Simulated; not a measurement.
**Correcting a cheap level on molecular compounds of Cd**

The vertical ionisation energy (cation less neutral) in eV of 7 molecular compounds of Cd: x at MP2/def2-TZVPP, y at CCSD(T)/def2-TZVPP. Shapes, held fixed at every level: PBE0-D4/def2-TZVP. Programs: an electronic-structure code.

```
                         molecule  x (eV)  y (eV)
C2H7CdNO (SMILES C[N](C)[Cd][OH])    8.04    7.75
   CH3CdClS (SMILES C[S][Cd][Cl])    9.16    9.02
                        Cd(NH2)Cl    9.83    9.58
                      Cd(CH3)(OH)   10.29   10.01
                          Cd(OH)F   11.37       ?
       CdClF (SMILES [F][Cd][Cl])   11.81   11.63
         CdF2 (SMILES [F][Cd][F])   13.60   13.18
```

Fit y = c + s·x to the known rows and predict y for Cd(OH)F.


1. Means of the 6 rows: x = 10.4550, y = 10.195.
2. Σ(Δx)² = 19.654, Σ(Δx·Δy) = 19.173, so the slope is 19.173/19.654 = 0.97553.
3. Intercept: 10.195 − (0.97553) × 10.4550 = -0.004. The largest residual of the fit is 0.11.
4. Cd(OH)F: -0.004 + 0.97553 × 11.37 = 11.09 eV.

CCSD(T)/def2-TZVPP gives 11.03 eV, so the prediction is off by +0.06 eV, within the largest residual. Uncorrected, MP2/def2-TZVPP misses it by +0.34 eV, and the other rows by 0.26 on average. The line removes about 80 % of this miss. Left out in turn, the other rows are missed by 0.12 eV on average, so much of the error is systematic among these molecules. Cations run unrestricted. For atoms past krypton def2 sets carry core potentials with scalar relativity. Outer-core shells of Cd are correlated, in sets that cover them unevenly.

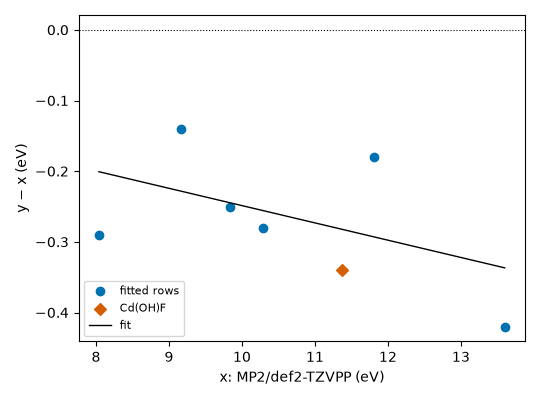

The correction y − x against x, with the fitted line and the withheld molecule.

Timing: 7 timed runs behind this (CCSD(T)/def2-TZVPP single point; inputs of 3 to 12 atoms) took 3.5 s to 10 min of wall time each (median 14 s), on 2 to 4 threads of Arm Neoverse V2 (where recorded), plus one NVIDIA H100 GPU for 2 of the runs. Launch command of the longest: `dft run in.yaml --threads 4 --pin off --events-out ev --progress --plain --max-ram 11315MiB`. Some hosts and some GPUs were shared with other jobs. The program was a development build.
